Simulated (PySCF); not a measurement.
Molecule: PH₃O₃, SMILES O=[PH](O)O.

Simulated rotational absorption lines between 75 and 110 GHz at 6 K: rigid rotor with the equilibrium constants and dipole of one optimised conformer (PBE0-D3(BJ)/def2-SVP, PySCF 2.14.0), commonest isotopes; no centrifugal distortion, hyperfine structure, internal rotation or nuclear-spin weights; lines within 1 MHz of each other are summed. Lines of different type are drawn apart.

Q: What are the rotational constants, and what kind of rotor is it?

A: Rotational constants A, B, C = 7.966, 7.475, 4.424 GHz; Ray's κ = 0.72, an asymmetric top on the oblate side.

Q: Which dipole components drive the lines?

A:
|μa|, |μb|, |μc| = 0.01, 1.10, 0.82 D; b-type lines carry 53 % of the intensity in this range.

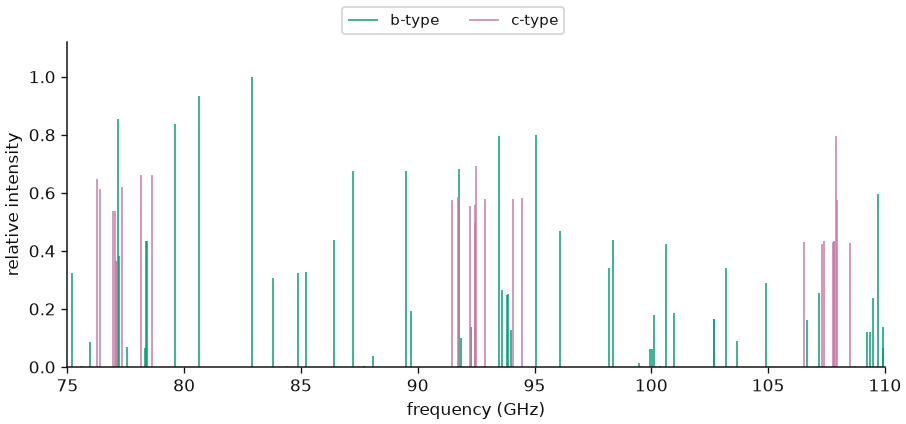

Known limits of this run: coarse grid, loose stop and no frequency check, small forces are noise and the end may be a saddle.

The PBE0-D3(BJ)/def2-SVP geometry optimisation behind this (7 atoms in its input) took 13 s of wall time on one thread of Arm Neoverse V1, with a peak memory of 0.32 GiB. The host was shared with other jobs.
